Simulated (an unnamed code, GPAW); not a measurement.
# How SrHg2N2 (model structure) absorbs and reflects light

Aim: the dielectric function of SrHg2N2 (model structure), and the optical constants that follow from it. The structure is a model built here, which may or may not match a known phase. It was built so: All Cd replaced by Hg and P replaced by N in the P-3m1 structure of SrCd2P2. The cell is first relaxed with the unnamed code.

Method: DFT, RPBE, plane-wave PAW (GPAW data sets), scalar-relativistic, RPA, optical limit, in GPAW 26.7.0.

### Step 1. Starting point

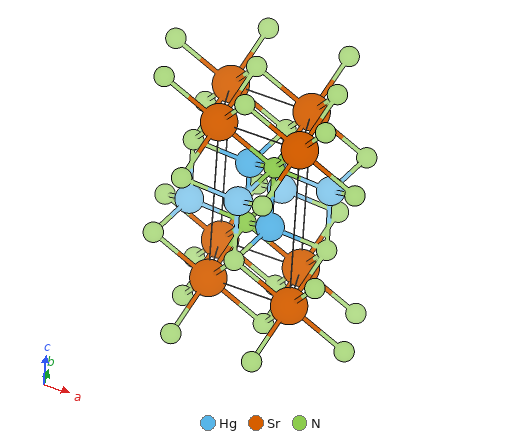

The cell as given, slightly off an axis (mercury blue, strontium orange, nitrogen green). Some periodic images of atoms are drawn too.

Coordinates:

```cif
data_structure
_symmetry_space_group_name_H-M 'P 1'
_symmetry_Int_Tables_number 1
_cell_length_a 3.8191
_cell_length_b 3.8191
_cell_length_c 6.4052
_cell_angle_alpha 90.000
_cell_angle_beta 90.000
_cell_angle_gamma 120.000
_cell_volume 80.91
loop_
_atom_site_label
_atom_site_type_symbol
_atom_site_fract_x
_atom_site_fract_y
_atom_site_fract_z
_atom_site_occupancy
Hg1 Hg 0.66667 0.33333 0.36513 1
Hg2 Hg 0.33333 0.66667 0.63487 1
Sr3 Sr 0.00000 0.00000 0.00000 1
N4 N 0.33333 0.66667 0.25433 1
N5 N 0.66667 0.33333 0.74567 1
```

### Step 2. Relaxation

The structure was built or cut out here, so it is relaxed before any spectrum is computed.

This step: DFT, RPBE, plane-wave PAW, default files, scalar-relativistic, relaxation (unnamed code).

Contents of input.yaml:

```yaml
crystal:
  lattice:
    - [3.8191165968, 0.0, 0.0]
    - [-1.9095582984, 3.3074519928, 0.0]
    - [0.0, 0.0, 6.40519757]
  atoms:
    - { symbol: Hg, position: [0.6666666667, 0.3333333333, 0.36512872] }
    - { symbol: Hg, position: [0.3333333333, 0.6666666667, 0.63487128] }
    - { symbol: Sr, position: [0.0, 0.0, 0.0] }
    - { symbol: "N", position: [0.3333333333, 0.6666666667, 0.25432521] }
    - { symbol: "N", position: [0.6666666667, 0.3333333333, 0.74567479] }
kpoints:
  mp_grid: { grid: [7, 7, 4] }
scf:
  occupations: { method: fermi_dirac, width: 0.05 }
hamiltonian:
  xc: rpbe
output:
  forces: true
  stress: true
relax:
  f_tol: 0.02
  max_steps: 50
  cell: {}
```

Launch:

```bash
$ dft run input.yaml --threads 1 --pin off --max-ram 4096MiB --backend cpu --events-out ev --progress --plain --runs-dir out
```

Numbers of over 12 decimals in the logs are rounded to 6 here.

Output:

```text
Engine: dft, aarch64-unknown-linux-gnu
Pseudopotentials: kind: paw
Pseudopotential: Hg, paw, valence charge 20, recommended cutoff 420 eV (normal), Hg.paw
Pseudopotential: Sr, paw, valence charge 10, recommended cutoff 420 eV (normal), Sr.paw
Pseudopotential: N, paw, valence charge 5, recommended cutoff 420 eV (normal), N.paw
Functional definition: RPBE
  parameter kappa = 0.804
  parameter beta = 0.066725
  exchange = rpbe_x(kappa = kappa, mu = beta*pi^2/3)
  correlation = pbe_c(beta = beta)
Crystal: 5 atoms, lattice volume = 80.908 Å³
Basis set: ecut = 420 eV, 1581 PW (Γ), exchange–correlation on 54×54×90 points (8 copies of the dense FFT grid, shifted against one another)
Bands: 36, of which v1, the nominal top of the filled ones, is band 30 counted from 1 (29 counted from 0)
Symmetry: 12 space group operations
Space group: P-3m1 (ITA 164), of the structure as read, at distance tolerance 4.3e-5 Å
k-points: 28 of 196
Non-local potential: Hg, projectors of the file, l = 0: 3, l = 1: 2, l = 2: 2, l = 3: 1
Non-local potential: Sr, projectors of the file, l = 0: 3, l = 1: 2, l = 2: 2
Non-local potential: N, projectors of the file, l = 0: 2, l = 1: 2, l = 2: 1
PAW form: soft (Blöchl's): semilocal exchange-correlation on the pseudo side does not see the compensation charge
PAW frozen core: Hg, regenerated for the run's functional, and the local potential with it (the file was generated under x = pbe(κ = 0.804, μ = 0.219515), c = pbe(β = 0.066725))
PAW frozen core: Sr, regenerated for the run's functional, and the local potential with it (the file was generated under x = pbe(κ = 0.804, μ = 0.219515), c = pbe(β = 0.066725))
PAW frozen core: N, regenerated for the run's functional, and the local potential with it (the file was generated under x = pbe(κ = 0.804, μ = 0.219515), c = pbe(β = 0.066725))
PAW one-centre angular grid: Hg, 590 points (default); XC on 64 Gauss nodes
PAW one-centre angular grid: Sr, 110 points (default); XC on 64 Gauss nodes
PAW one-centre angular grid: N, 110 points (default); XC on 64 Gauss nodes
Initial density: superposition of atomic densities (neutral atoms: chi_scale 0, normalization atom), corrected by the library's trained network
Initial wavefunctions: pseudopotential atomic-orbital guess
Functional: x = rpbe, c = pbe(β = 0.066725)
SCF iter   1: F=—  HF=-31975.098783 eV  |F-HF|=—  |Δ(HF+E_count)|=         —  Δρ=5.16e-3  dr2=3.38e-2  ethr=1.77e-3  ⟨swp⟩=7.8  Hψ=4640  notcnv=0  defer=1
preconditioner: auto → Kerker (q_TF=auto, 2.596 Å⁻¹)  [metal: Δε(μ)=0.121 eV  Ē_g=11.796 eV  σ=0.050 eV  W_gap=0.44  n_scr=22 (ndim 8)  ℏωp=26.8 eV  f_vac=0.005  D(μ)=0.31/eV (n_scr^D=0)]
SCF iter   2: F=—  HF=-31975.098750 eV  |F-HF|=—  |Δ(HF+E_count)|=   3.29e-5  Δρ=2.35e-3  dr2=6.65e-3  ethr=5.64e-5  ⟨swp⟩=1.9  Hψ=1491  notcnv=0  defer=8
SCF iter   3: F=—  HF=-31975.097838 eV  |F-HF|=—  |Δ(HF+E_count)|=   9.12e-4  Δρ=8.56e-4  dr2=1.37e-3  ethr=1.11e-5  ⟨swp⟩=2.6  Hψ=1450  notcnv=0  defer=8
SCF iter   4: F=—  HF=-31975.097682 eV  |F-HF|=—  |Δ(HF+E_count)|=   1.56e-4  Δρ=2.71e-4  dr2=1.39e-4  ethr=2.28e-6  ⟨swp⟩=2.0  Hψ=1117  notcnv=0  defer=8
SCF iter   5: F=—  HF=-31975.097716 eV  |F-HF|=—  |Δ(HF+E_count)|=   3.34e-5  Δρ=1.01e-4  dr2=1.60e-5  ethr=2.32e-7  ⟨swp⟩=2.0  Hψ=1385  notcnv=0  defer=8
SCF iter   6: F=—  HF=-31975.097705 eV  |F-HF|=—  |Δ(HF+E_count)|=   1.11e-5  Δρ=2.39e-5  dr2=5.40e-7  ethr=2.66e-8  ⟨swp⟩=2.0  Hψ=1542  notcnv=0  defer=8
SCF iter   7: F=-31975.097705 eV  HF=-31975.097705 eV  |F-HF|=2.45e-8  |Δ(HF+E_count)|=   8.88e-7  Δρ=6.38e-6  dr2=2.22e-8  ethr=1.67e-10  ⟨swp⟩=5.8  Hψ=4162  notcnv=0
SCF 1 converged in 7 iterations: F = -31975.097705 eV  dr2 = 2.22e-8
  greatest PAW one-centre occupation: 1.000 electrons in one spin orbital (limit 2), on the Hg atom at site 1 (counted from 0), in its partial waves of l = 0
relax step   1: F+E_penalty+E_count = -31975.09770541 eV  Δ(F+E_penalty+E_count) = +0.000e0 eV  max|allowed force component| = 1.434e0 eV/Å  Δτ_max = 0.0000 Å  P = +16.486 GPa  Ω = 80.908 Å³  (7 SCF iters, dr2 threshold 1.00e-7 eV, accepted)
Crystal: 5 atoms, lattice volume = 92.809 Å³
Basis set: ecut = 420 eV, 1799 PW (Γ), exchange–correlation on 54×54×90 points (8 copies of the dense FFT grid, shifted against one another)
Initial density: handed on by an earlier stage of this run
Initial wavefunctions: those handed on with the density
iter 1 solved again at ethr=2.30e-3 eV; its pass at ethr=3.10e-3 eV (dr2=1.38e0 eV) is discarded
SCF iter   1: F=—  HF=-31976.114099 eV  |F-HF|=—  |Δ(HF+E_count)|=         —  Δρ=2.48e-2  dr2=1.39e0  ethr=2.30e-3  ⟨swp⟩=1.0  Hψ=5759  notcnv=0
preconditioner: auto → Kerker (q_TF=auto, 2.537 Å⁻¹)  [metal: Δε(μ)=0.104 eV  Ē_g=11.260 eV  σ=0.050 eV  W_gap=0.46  n_scr=22 (ndim 8)  ℏωp=25.0 eV  f_vac=0.027  D(μ)=0.42/eV (n_scr^D=0)]
SCF iter   2: F=—  HF=-31975.912169 eV  |F-HF|=—  |Δ(HF+E_count)|=   2.02e-1  Δρ=9.17e-3  dr2=3.98e-1  ethr=2.30e-3  ⟨swp⟩=2.0  Hψ=1273  notcnv=0
preconditioner: auto → LDOS  [metal: Δε(μ)=0.092 eV  Ē_g=11.162 eV  σ=0.050 eV  W_gap=0.42  n_scr=22 (ndim 8)  ℏωp=25.0 eV  f_vac=0.027  D(μ)=0.46/eV (n_scr^D=2)  β→1.0]
SCF iter   3: F=—  HF=-31975.852745 eV  |F-HF|=—  |Δ(HF+E_count)|=   5.94e-2  Δρ=7.66e-3  dr2=1.43e-1  ethr=6.63e-4  ⟨swp⟩=3.0  Hψ=1922  notcnv=0  defer=30
SCF iter   4: F=—  HF=-31975.821239 eV  |F-HF|=—  |Δ(HF+E_count)|=   3.15e-2  Δρ=1.65e-3  dr2=1.94e-3  ethr=2.39e-4  ⟨swp⟩=2.8  Hψ=1611  notcnv=0  defer=30
SCF iter   5: F=—  HF=-31975.821686 eV  |F-HF|=—  |Δ(HF+E_count)|=   4.47e-4  Δρ=4.15e-4  dr2=9.90e-5  ethr=3.23e-6  ⟨swp⟩=2.0  Hψ=1559  notcnv=0  defer=30
SCF iter   6: F=—  HF=-31975.821716 eV  |F-HF|=—  |Δ(HF+E_count)|=   2.98e-5  Δρ=8.05e-5  dr2=5.08e-6  ethr=1.65e-7  ⟨swp⟩=2.0  Hψ=1553  notcnv=0  defer=30
SCF iter   7: F=—  HF=-31975.821721 eV  |F-HF|=—  |Δ(HF+E_count)|=   5.45e-6  Δρ=3.44e-5  dr2=9.46e-7  ethr=8.33e-10  ⟨swp⟩=5.5  Hψ=4123  notcnv=0
SCF iter   8: F=-31975.821721 eV  HF=-31975.821721 eV  |F-HF|=4.75e-8  |Δ(HF+E_count)|=   6.41e-8  Δρ=4.86e-6  dr2=1.85e-8  ethr=8.33e-10  ⟨swp⟩=4.5  Hψ=3380  notcnv=0
SCF 2 converged in 8 iterations: F = -31975.821721 eV  dr2 = 1.85e-8
relax step   2: F+E_penalty+E_count = -31975.82172136 eV  Δ(F+E_penalty+E_count) = -7.240e-1 eV  max|allowed force component| = 3.185e-1 eV/Å  Δτ_max = 0.1026 Å  P = -0.161 GPa  Ω = 92.809 Å³  energy of the carried Pulay correction = -1.567e-2 eV  (8 SCF iters, dr2 threshold 5.00e-7 eV, accepted)
Crystal: 5 atoms, lattice volume = 92.417 Å³
[...]
SCF iter   4: F=—  HF=-31975.865056 eV  |F-HF|=—  |Δ(HF+E_count)|=   1.40e-4  Δρ=2.08e-4  dr2=6.47e-5  ethr=2.53e-6  ⟨swp⟩=2.0  Hψ=1475  notcnv=0
SCF iter   5: F=—  HF=-31975.865127 eV  |F-HF|=—  |Δ(HF+E_count)|=   7.06e-5  Δρ=5.52e-5  dr2=2.50e-6  ethr=1.08e-7  ⟨swp⟩=2.0  Hψ=1465  notcnv=0
SCF iter   6: F=-31975.865129 eV  HF=-31975.865129 eV  |F-HF|=1.11e-7  |Δ(HF+E_count)|=   1.54e-6  Δρ=1.21e-5  dr2=8.38e-8  ethr=8.33e-10  ⟨swp⟩=5.0  Hψ=3513  notcnv=0
SCF 3 converged in 6 iterations: F = -31975.865129 eV  dr2 = 8.38e-8
relax step   3: F+E_penalty+E_count = -31975.86512869 eV  Δ(F+E_penalty+E_count) = -4.341e-2 eV  max|allowed force component| = 1.529e-1 eV/Å  Δτ_max = 0.0467 Å  P = -0.063 GPa  Ω = 92.417 Å³  energy of the carried Pulay correction = -1.518e-2 eV  (6 SCF iters, dr2 threshold 5.00e-7 eV, accepted)
[... from here on, the SCF cycles and remarks between the steps are left out ...]
relax step   4: F+E_penalty+E_count = -31975.88806530 eV  Δ(F+E_penalty+E_count) = -2.294e-2 eV  max|allowed force component| = 1.328e-1 eV/Å  Δτ_max = 0.0536 Å  P = +0.095 GPa  Ω = 92.044 Å³  energy of the carried Pulay correction = -1.472e-2 eV  (6 SCF iters, dr2 threshold 5.00e-7 eV, accepted)
relax step   5: F+E_penalty+E_count = -31975.89345459 eV  Δ(F+E_penalty+E_count) = -5.389e-3 eV  max|allowed force component| = 5.195e-2 eV/Å  Δτ_max = 0.0208 Å  P = -0.023 GPa  Ω = 92.402 Å³  energy of the carried Pulay correction = -1.517e-2 eV  (5 SCF iters, dr2 threshold 5.00e-7 eV, accepted)
relax step   6: F+E_penalty+E_count = -31975.89420915 eV  Δ(F+E_penalty+E_count) = -7.546e-4 eV  max|allowed force component| = 9.754e-3 eV/Å  Δτ_max = 0.0151 Å  P = +0.041 GPa  Ω = 92.482 Å³  energy of the carried Pulay correction = -1.526e-2 eV  (6 SCF iters, dr2 threshold 1.69e-7 eV, accepted)
relax step   7: F+E_penalty+E_count = -31975.89406926 eV  Δ(F+E_penalty+E_count) = +1.399e-4 eV  max|allowed force component| = 6.407e-3 eV/Å  Δτ_max = 0.0020 Å  P = -0.051 GPa  Ω = 92.593 Å³  energy of the carried Pulay correction = -1.540e-2 eV  (6 SCF iters, dr2 threshold 1.63e-8 eV, rejected (line search))
relax step   8: F+E_penalty+E_count = -31975.89419569 eV  Δ(F+E_penalty+E_count) = +1.346e-5 eV  max|allowed force component| = 1.326e-4 eV/Å  Δτ_max = 0.0018 Å  P = +0.002 GPa  Ω = 92.518 Å³  energy of the carried Pulay correction = -1.531e-2 eV  (7 SCF iters, accepted)
relax step   9: F+E_penalty+E_count = -31975.92544265 eV  Δ(F+E_penalty+E_count) = -3.125e-2 eV  max|allowed force component| = 1.197e-3 eV/Å  Δτ_max = 0.0000 Å  P = +0.417 GPa  Ω = 92.518 Å³  stress off target by 6.90e-1 GPa  SCF on the basis re-selected at this cell (its energy is not comparable with the rows above)  (8 SCF iters)
relax step  10: F+E_penalty+E_count = -31975.92592128 eV  Δ(F+E_penalty+E_count) = -4.786e-4 eV  max|allowed force component| = 1.032e-2 eV/Å  Δτ_max = 0.0070 Å  P = -0.115 GPa  Ω = 93.345 Å³  energy of the carried Pulay correction = -1.044e-3 eV  (5 SCF iters, dr2 threshold 5.00e-7 eV, accepted)
relax step  11: F+E_penalty+E_count = -31975.92617583 eV  Δ(F+E_penalty+E_count) = -2.545e-4 eV  max|allowed force component| = 1.150e-2 eV/Å  Δτ_max = 0.0026 Å  P = +0.020 GPa  Ω = 93.235 Å³  energy of the carried Pulay correction = -9.189e-4 eV  (5 SCF iters, dr2 threshold 8.37e-8 eV, accepted)
iter 1 solved again at ethr=2.94e-6 eV; its pass at ethr=3.10e-3 eV (dr2=1.77e-3 eV) is discarded
SCF iter   1: F=—  HF=-31975.926754 eV  |F-HF|=—  |Δ(HF+E_count)|=         —  Δρ=1.61e-4  dr2=7.39e-7  ethr=2.94e-6  ⟨swp⟩=3.0  Hψ=7053  notcnv=0
eigensolver tolerance schedule: the retry pair's looser diagonalisation over-reported the residual by 2386.46 of it (diagonalisation noise at an unbounded share of the residual, at the tolerance the schedule requests for it); recorded, not acted on — ethr = c·dr2/N_el stays at c = 1.0e-1
preconditioner: auto → LDOS  [metal: Δε(μ)=0.038 eV  Ē_g=10.993 eV  σ=0.050 eV  W_gap=0.19  n_scr=22 (ndim 8)  ℏωp=24.9 eV  f_vac=0.016  D(μ)=0.49/eV (n_scr^D=2)  β→1.0]
SCF iter   2: F=—  HF=-31975.927115 eV  |F-HF|=—  |Δ(HF+E_count)|=   3.62e-4  Δρ=1.93e-5  dr2=4.12e-7  ethr=1.23e-9  ⟨swp⟩=3.3  Hψ=2385  notcnv=0
SCF iter   3: F=—  HF=-31975.927115 eV  |F-HF|=—  |Δ(HF+E_count)|=   2.21e-7  Δρ=1.51e-5  dr2=2.58e-7  ethr=6.87e-10  ⟨swp⟩=2.1  Hψ=1519  notcnv=0
SCF iter   4: F=—  HF=-31975.927115 eV  |F-HF|=—  |Δ(HF+E_count)|=   1.32e-7  Δρ=5.97e-6  dr2=3.90e-8  ethr=4.29e-10  ⟨swp⟩=2.0  Hψ=1103  notcnv=0
SCF iter   5: F=—  HF=-31975.927115 eV  |F-HF|=—  |Δ(HF+E_count)|=   1.65e-8  Δρ=1.35e-6  dr2=2.67e-9  ethr=6.50e-11  ⟨swp⟩=2.0  Hψ=1147  notcnv=0
SCF iter   6: F=—  HF=-31975.927115 eV  |F-HF|=—  |Δ(HF+E_count)|=   1.04e-9  Δρ=2.35e-7  dr2=5.76e-11  ethr=4.44e-12  ⟨swp⟩=2.0  Hψ=1159  notcnv=0
SCF iter   7: F=-31975.927115 eV  HF=-31975.927115 eV  |F-HF|=7.28e-12  |Δ(HF+E_count)|=  7.28e-12  Δρ=5.87e-8  dr2=1.98e-12  ethr=1.00e-12  ⟨swp⟩=5.0  Hψ=3820  notcnv=0
SCF 12 converged in 7 iterations: F = -31975.927115 eV  dr2 = 1.98e-12
relax step  12: F+E_penalty+E_count = -31975.92711533 eV  Δ(F+E_penalty+E_count) = -9.395e-4 eV  max|allowed force component| = 1.116e-2 eV/Å  Δτ_max = 0.0000 Å  P = +0.023 GPa  Ω = 93.235 Å³  stress off target by 3.86e-2 GPa  SCF on the basis re-selected at this cell (its energy is not comparable with the rows above)  (7 SCF iters)
basis re-selected at this cell: Δ(F+E_penalty+E_count) = -9.395e-4 eV, ΔP = +0.003 GPa vs the last step (what re-selecting the basis moved, of the pressure what is left beyond the Pulay correction that the steps carried, after the strain that the cell walked since its last selection, with what the two solves' SCF thresholds leave and, on support functions, any second-order correction that the steps lacked; it is no m [...]
SCF converged after 7 iterations
Free energy (F): -31975.927115 eV
Harris-Foulkes:  -31975.927115 eV  (|F-HF|=7.28e-12)
Internal energy: -31975.923031 eV  (E = F + TS)
E sigma→0 (E₀):  -31975.925073 eV
Entropy (-TS):   -0.004085 eV (-0.817 meV/atom)
Fermi energy:    11.320058 eV
--- Per-component energies (eV) ---
  E_band       = -897.694884
  E_kinetic    = 1701.262956
  E_local      = -6913.101162  (includes V_loc(G=0)·N_el)
  E_nonlocal   = 436.397554
  E_hartree    = 2833.790455
  E_xc         = -733.345362
  E_vxc        = -836.032712  (∫ρ·V_xc dr)
  E_paw        = -22872.644708  (= ΣΔE_a)
  E_vpaw       = -953.804516  (= ΣTr[D̂ρ^β])
  E_aug_tail   = 0.002134  (compensation charges beyond the density's cutoff)
  E_ewald      = -6428.066650
  E_core_change = -0.218248  (= ΣΔE_core)
  E_smearing   = -0.004085  (= −TS)
  E_closure    = 0.000000  (closes the sum)
  Σ components = -31975.927115   (vs F -31975.927115, Δ=0.00e0)
--- Forces (eV/Å), atoms counted from 1 ---
  atom   1  Hg     0.00000000     0.00000000     0.00132799
  atom   2  Hg     0.00000000    -0.00000000    -0.00132799
  atom   3  Sr     0.00000000     0.00000000     0.00000000
  atom   4  N      0.00000000    -0.00000000    -0.01116188
  atom   5  N      0.00000000     0.00000000     0.01116188
  max |Σ_I F_I| component: 6.01e-17 eV/Å
--- Stress (GPa, compression-positive) ---
        0.038607       0.000000      -0.000000
        0.000000       0.038607       0.000000
       -0.000000       0.000000      -0.008825
  P = ⅓ Tr σ = 0.0228 GPa (0.228 kbar)
--- Relaxed structure (10 steps of the walk, 9 accepted, 2 SCFs on fresh bases) ---
  F+E_penalty+E_count = -31975.92711533 eV   max|allowed force component| = 1.116e-2 eV/Å   (the final SCF, on the basis selected at the relaxed cell)
  cell:  # Å, volume = 93.2350 Å³
    - [3.914072, 0.0, 0]
    - [-1.957036, 3.389686, 0]
    - [0, 0, 7.027336]
  atoms:
    - { symbol: Hg, position: [0.666667, 0.333333, 0.343356] }
    - { symbol: Hg, position: [0.333333, 0.666667, 0.656644] }
    - { symbol: Sr, position: [0, 0, 4.3332895374886796e-19] }
    - { symbol: N, position: [0.333333, 0.666667, 0.226234] }
    - { symbol: N, position: [0.666667, 0.333333, 0.773766] }
```

It took 50 s on 1 thread of Arm Neoverse V1, shared host; peak memory 0.4 GiB.

The steps of the relaxation:

| step | energy less that of the first step (eV) | largest force component (eV/Å) | pressure (GPa) | volume (Å³) |
| --- | --- | --- | --- | --- |
| 1 | 0.0000 | 1.4341 | 16.49 | 80.91 |
| 2 | -0.7240 | 0.3185 | -0.16 | 92.81 |
| 3 | -0.7674 | 0.1529 | -0.06 | 92.42 |
| 4 | -0.7904 | 0.1328 | 0.10 | 92.04 |
| 5 | -0.7958 | 0.0519 | -0.02 | 92.40 |
| 6 | -0.7965 | 0.0098 | 0.04 | 92.48 |
| 7 | -0.7964 | 0.0064 | -0.05 | 92.59 |
| 8 | -0.7965 | 0.0001 | 0.00 | 92.52 |
| 9* | -0.8277 | 0.0012 | 0.42 | 92.52 |
| 10 | -0.8282 | 0.0103 | -0.11 | 93.34 |
| 11 | -0.8285 | 0.0115 | 0.02 | 93.24 |
| 12* | -0.8294 | 0.0112 | 0.02 | 93.24 |

Relaxation steps marked * repeat the geometry before them on a plane-wave basis chosen anew for their cell, so energy and pressure can jump there. Relaxation step 7 was tried and not accepted.

The run keeps the 12 symmetry operations that it works with, so distortions that break them were not tested.

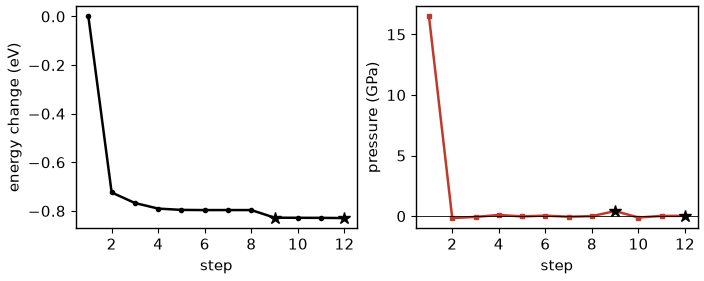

Energy and pressure along the relaxation. Stars mark steps on a basis chosen anew.

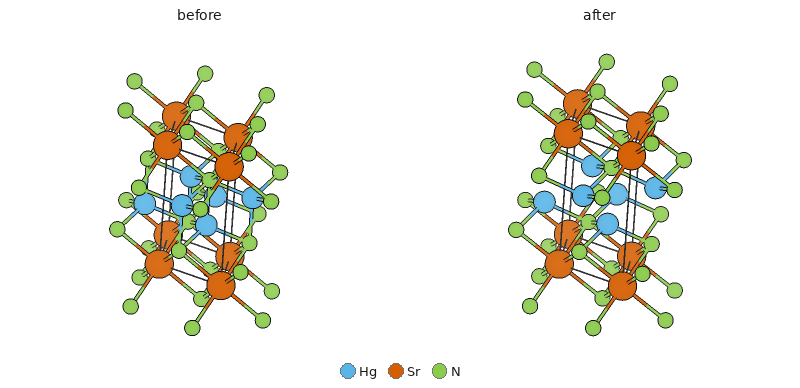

The structure before and after the relaxation, drawn at the same scale.

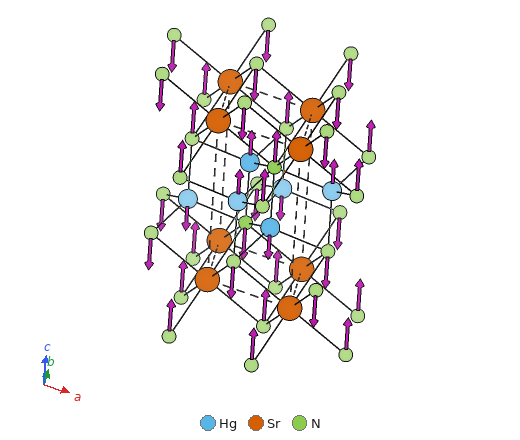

Displacements in the relaxation, exaggerated, measured against the changing cell; the longest in the cell stands for 0.20 Å. Some periodic images of atoms are drawn too.

| conventional cell, symmetrised | before | after | change |
| --- | --- | --- | --- |
| a (Å) | 3.819 | 3.914 | +2.5 % |
| b (Å) | 3.819 | 3.914 | +2.5 % |
| c (Å) | 6.405 | 7.027 | +9.7 % |
| volume (Å³/atom) | 16.18 | 18.65 | +15.2 % |

The atoms that moved most (Å, as changes of fractional coordinates times the final cell):

| atom | dx | dy | dz | length |
| --- | --- | --- | --- | --- |
| N5 | 0.000 | 0.000 | 0.197 | 0.197 |
| N4 | 0.000 | 0.000 | -0.197 | 0.197 |
| Hg2 | 0.000 | 0.000 | 0.153 | 0.153 |
| Hg1 | 0.000 | 0.000 | -0.153 | 0.153 |

Final coordinates:

```xyz
5
Lattice="3.9141 0.0000 0.0000 -1.9570 3.3897 0.0000 0.0000 0.0000 7.0273" Properties=species:S:1:pos:R:3 pbc="T T T"
Hg    1.9570    1.1299    2.4129
Hg    0.0000    2.2598    4.6145
Sr    0.0000    0.0000    0.0000
N     0.0000    2.2598    1.5898
N     1.9570    1.1299    5.4375
```

The relaxation ends with a largest force component of 0.011 eV/Å and a pressure of 0.02 GPa.

(Part 1 of 3 ends here.)

[Machine, clock and banner lines and Python warnings are left out of the logs.]

[Logs are printed without paths, hosts, clocks, repeated set-up lines and the standing remarks that a program may print on its own settings, such as how far it seeks lower states.]

[Hosts, paths, dates, database ids (printed as entryN), source tags and the programs' standing remarks are cut or masked in the printed files.]
